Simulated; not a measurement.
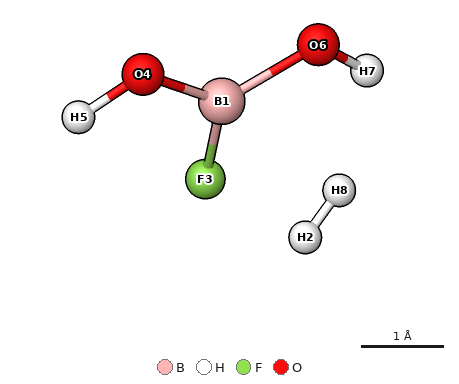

Starting structure of BH4O2F. Style: ball-and-stick. Shown from a free direction.

The run was meant to prepare an end point of a later path (reaction) calculation, from a guessed geometry; whether the relaxed structure still is that end point isn't judged here.

All numbers below come from RKS PBE0/def2-SVP.

Input
```yaml
crystal:
  periodic: [false, false, false]
  atoms:
    - { symbol: B, position_ang: [-0.144582, 0.523574, -0.148576] }
    - { symbol: H, position_ang: [-0.059265, -0.389025, 2.06721] }
    - { symbol: F, position_ang: [0.967781, -0.175238, -0.416296] }
    - { symbol: O, position_ang: [-1.359607, 0.031936, -0.460965] }
    - { symbol: H, position_ang: [-1.308569, -0.838938, -0.864391] }
    - { symbol: O, position_ang: [-0.052665, 1.782337, 0.403939] }
    - { symbol: H, position_ang: [0.864322, 2.023397, 0.564547] }
    - { symbol: H, position_ang: [-0.123616, 0.325858, 2.076032] }
basis:
  gaussian: { orbitals: def2-SVP }
hamiltonian:
  xc: pbe0
relax:
  f_tol: 0.03
  max_steps: 50
output:
  orbitals: {}
```

Launched with:
```bash
dft run input.yaml --threads 1 --pin off --max-ram 2048MiB --backend cpu --events-out ev --progress --plain --runs-dir out
```

> Predict the outcome.

The atom that moves furthest after the best rigid fit is H2 (1.49 Å). Largest moves by element: H 1.49 Å, F 0.73 Å, O 0.44 Å, B 0.39 Å. Among the contacts that change: H2–H8 0.718 → 0.762 Å, B1–O6 1.378 → 1.352 Å. The energy falls by 4.12 kcal/mol in 18 accepted moves (20 points after the start). The largest force component goes from 1.8 to 0.028 eV/Å. The line search rejected the trial steps at points 6, 8 of the run, counted from 0.

The structure at the end:

```xyz
8

B    -0.2051    0.4695   -0.5266
H     0.1930    0.0476    3.4718
F     0.9090    0.0122   -1.1239
O    -1.4151   -0.0031   -0.8914
H    -1.3547   -0.6652   -1.5863
O    -0.1170    1.4022    0.4487
H     0.7919    1.6653    0.6211
H    -0.0181    0.3554    2.8080
```

After the run, drawn alike:

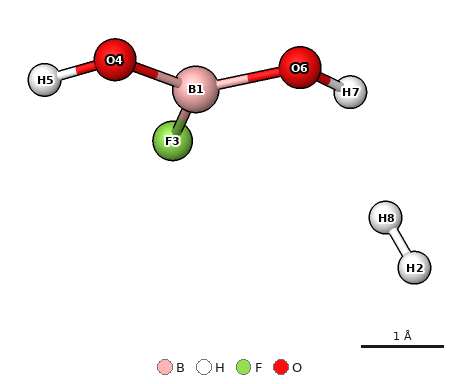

Limits of the set-up: the start holds two separate molecules, 2.2 Å apart at their closest, whose relative position is a soft coordinate and is computed without a dispersion correction.

The PBE0/def2-SVP relaxation behind this (8 atoms in its input) took 52 s of wall time on one thread of Arm Neoverse V1, with a peak memory of 0.16 GiB. The host was shared, so the time is rough. The program was a development build.
